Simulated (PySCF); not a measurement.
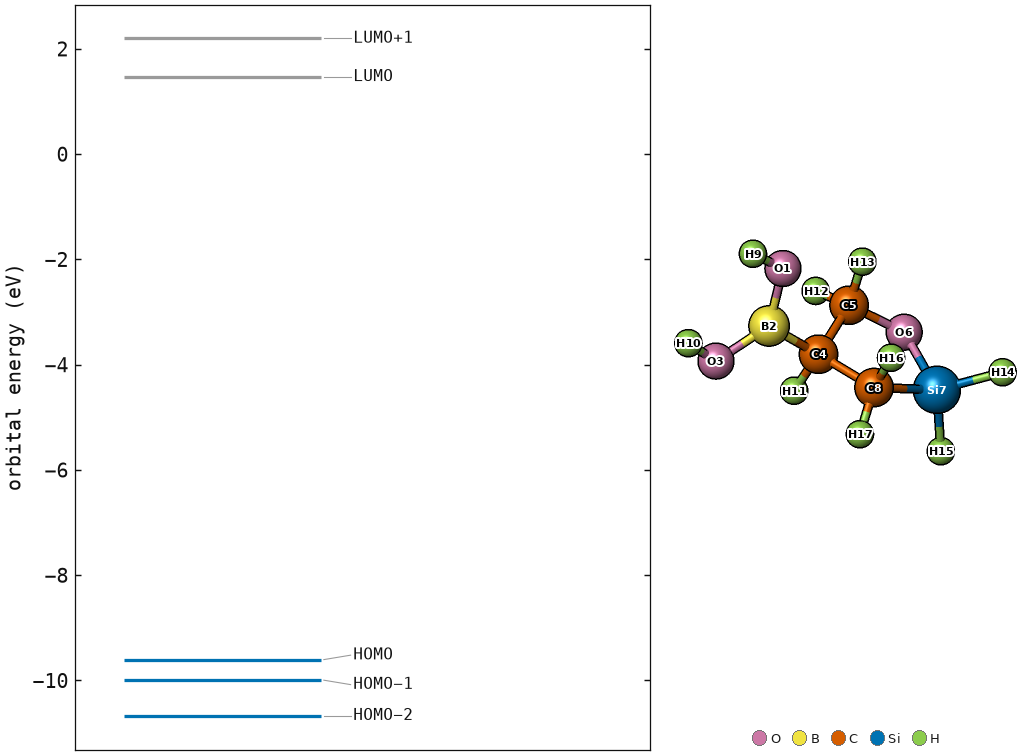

C₃H₉BO₃Si, SMILES OB(O)[C@H]1CO[SiH2]C1. Kohn-Sham orbital energies near the frontier, ωB97X-D/def2-SVPD (IEF-PCM chloroform), PySCF, at a PBE0-D3(BJ)/def2-SVP geometry (no frequency check); empty levels in grey, levels within 0.03 eV side by side.

### Where do the frontier orbitals lie?

HOMO at −9.60 eV, LUMO at 1.47 eV, 11.07 eV apart.

### How far below the HOMO does the next level lie?

0.39 eV.

### List the levels with the atoms that carry most of them (a dash for levels above zero or within 0.03 eV of another, where shares mean little).

```csv
orbital,energy (eV),Löwdin shares
LUMO+1,2.20,–
LUMO,1.47,–
HOMO,−9.60,"O6 45 %, C5 11 %, Si7 11 %"
HOMO−1,−9.99,"C8 26 %, Si7 18 %, C4 16 %"
HOMO−2,−10.67,"O6 44 %, C4 16 %, C5 16 %"
```

Known limits of this run: one conformer of a flexible molecule; empty levels above zero depend strongly on the basis.

The TDDFT wB97X-D/def2-SVPD run behind this (17 atoms in its input) needed 48 s (wall time) on one thread of Arm Neoverse V2, with a peak memory of 1.2 GiB. The host was shared, so the time is rough.
